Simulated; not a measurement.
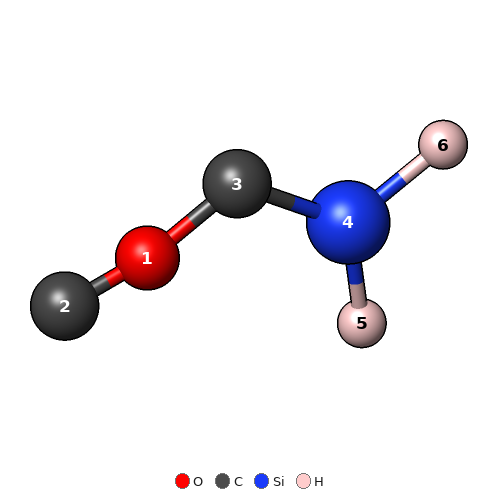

Atoms carry their numbers in the input. The computed structure is the end point of a PBE0-D4/def2-TZVP optimisation. No frequency run is at hand to confirm it as a minimum.

Give the bond lengths.

| bond | length (Å) |
| --- | --- |
| O1–C2 | 1.159 |
| O1–C3 | 1.399 |
| C3–Si4 | 1.724 |
| Si4–H5 | 1.489 |
| Si4–H6 | 1.473 |

Timing: the PBE-D4/def2-TZVPP run behind this (6 atoms in its input) needed 1.6 s (wall time) on 2 threads of Arm Neoverse V1. The host was shared, and the program was a development build.
